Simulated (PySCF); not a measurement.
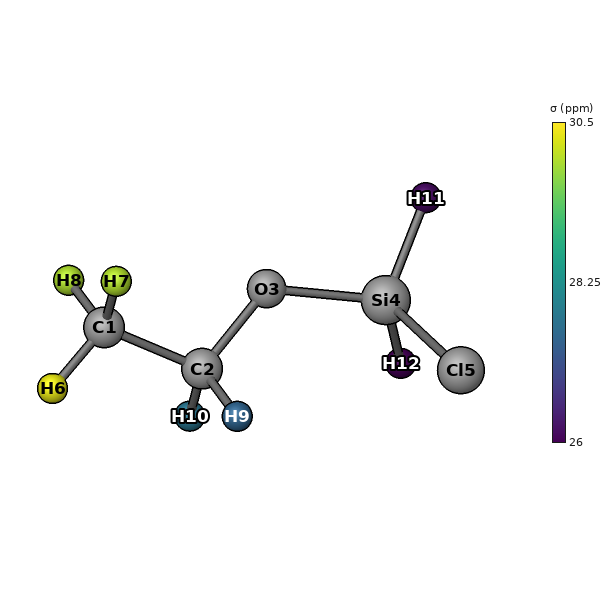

Atoms are coloured by their isotropic NMR shieldings (H only, the others grey). Computed geometry: PBE0-D3(BJ)/def2-SVP optimisation. No frequency run is at hand to confirm it as a minimum. Properties computed with GIAO LC-wPBE/pcSseg-2 NMR shielding, non-relativistic, gas phase (PySCF 2.14.0).

List the isotropic NMR shieldings of the H atoms.

```tsv
atom	σ (ppm)
H6	30.32
H7	29.96
H8	29.94
H9	27.45
H10	27.74
H11	26.15
H12	26.02
```

Run time: the LC-wPBE/pcSseg-2 NMR shielding run behind this (12 atoms in its input) needed 47 s of wall time on one thread of Arm Neoverse V2, with a peak memory of 1.2 GiB. The host was shared with other jobs.
